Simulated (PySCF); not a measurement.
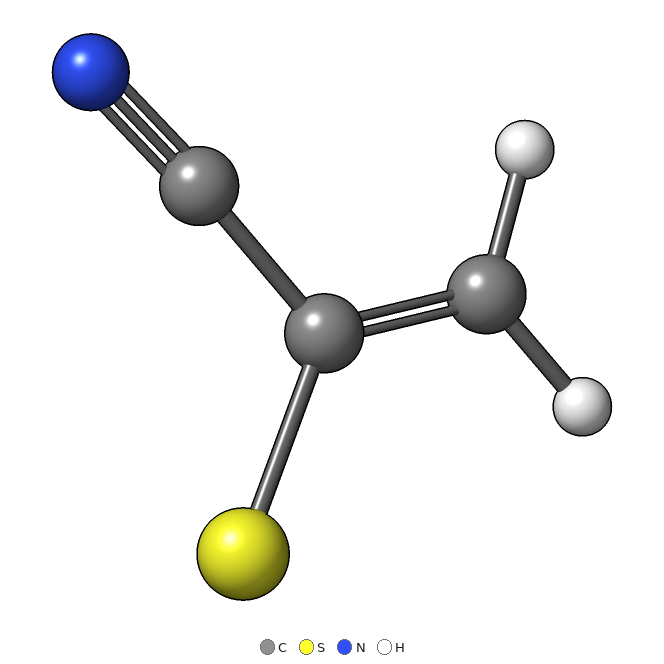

Charge −1, singlet. The computed structure is the end point of a GFN2-xTB optimisation. No frequency run is at hand to confirm it as a minimum. Properties computed with CAM-B3LYP/def2-SVPD, gas phase (PySCF 2.14.0).

Predict the main results.

The species is C₃H₂NS⁻ (`C=C([S-])C#N`).
- HOMO energy (Kohn–Sham orbital): −2.16 eV
- mean static polarisability: 79.6 bohr³

Timing: the TDDFT CAM-B3LYP/def2-SVPD run behind this (7 atoms in its input) took 7.3 s on one thread (processor not recorded).
